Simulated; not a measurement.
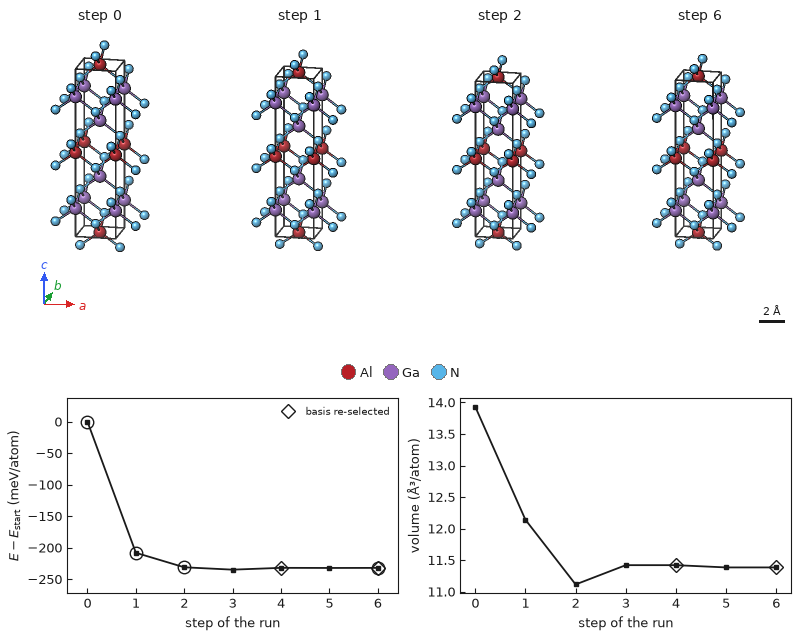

Frames of a relaxation of crystalline AlGa₂N₃ (a generated structure, set up in I-4m2) (coarse preliminary run), marked on the history of the run. A ball-and-stick model of the conventional cell (2 times the calculation's cell), seen from a free direction. Lengths and directions refer to the drawn axes.

All numbers below come from DFT PBE, scalar-relativistic, plane waves, PAW.

The input:
```yaml
crystal:
  lattice:
    - [-1.70133527, 1.70133527, 7.21815423]
    - [1.70133527, -1.70133527, 7.21815423]
    - [1.70133527, 1.70133527, -7.21815423]
  atoms:
    - { symbol: Al, position: [0.5, 0.5, 0.0] }
    - { symbol: Ga, position: [0.83333333, 0.83333333, 0.0] }
    - { symbol: Ga, position: [0.16666667, 0.16666667, 0.0] }
    - { symbol: "N", position: [0.41666667, 0.91666667, 0.5] }
    - { symbol: "N", position: [0.08333333, 0.58333333, 0.5] }
    - { symbol: "N", position: [0.75, 0.25, 0.5] }
basis:
  ecutwfc: 420
kpoints:
  mp_grid: { grid: [8, 8, 8] }
hamiltonian:
  xc: pbe
scf:
  occupations: { method: gaussian, width: 0.1 }
  lower_state_search: "off"
output:
  forces: true
  stress: true
  eigenvalues: true
relax:
  adjacent_minimum: "off"
  f_tol: 0.04
  max_steps: 70
  cell: { stress_tol: 0.4 }
```

Command:
```bash
dft run input.yaml --threads 1 --pin off --max-ram 2560MiB --backend cpu --events-out ev --progress --plain --runs-dir out
```

Q: What happens along the run?

A: The largest moves relative to the cell, 0.065 Å, are those of N4 and N5. N5 goes along −c. By element the largest moves are N 0.065 Å, Ga 0.028 Å. Al stays in place. Cell: a = b 3.403 → 3.185 Å (−6.4 %), c 14.436 → 13.472 Å (−6.7 %). Volume −18.3 %. Some distances before and after: Al1–N4 2.084 → 1.911 Å, Ga2–N6 2.084 → 1.964 Å, Ga2–N4 2.084 → 1.970 Å. Bond angles that change, for instance: Al1–N4–Al1 109.5° → 112.8°, N4–Al1–N4 109.5° → 112.8°. The space group stays I-4m2 (No. 119). After 4 accepted moves (6 points after the start) the energy has fallen by 232 meV per atom. The largest force component goes from 0.81 to 0.0057 eV/Å. The pressure goes from −23.27 to −0.01 GPa. The SCF was repeated twice at an unchanged geometry on a basis and grid sized afresh for the cell, which shifted the energy by 2.9 meV per atom at most. Energy changes below include the shifts from bases selected anew. From step 0 to 1: N atoms move most (0.04 Å), volume −12.8 %, energy −208 meV per atom. From step 1 to 2: N atoms move most (0.03 Å), volume −8.4 %, energy −23.0 meV per atom. From step 2 to 6: volume +2.4 %, energy −1.0 meV per atom.

```
step  E − E(0), meV/atom  largest force component, eV/Å  pressure, GPa  volume, Å³/atom                      note
   0                0.00                         0.8145         -23.27           13.929                          
   1             -208.03                         0.3903          -9.72           12.140                          
   2             -231.02                         0.1750           4.92           11.116                          
   3             -234.79                         0.0209          -0.20           11.422                          
   4             -231.90                         0.0215          -0.57           11.422  same geometry, new basis
   5             -232.08                         0.0056           0.00           11.386                          
   6             -231.98                         0.0057          -0.01           11.386  same geometry, new basis
```

Time and hardware: the PBE cell relaxation behind this (6 atoms in its input) needed 79 s on one thread of Intel Xeon Platinum 8488C (Sapphire Rapids), with a peak memory of 0.47 GiB. The host was shared, so the time is rough. The program was a development build.
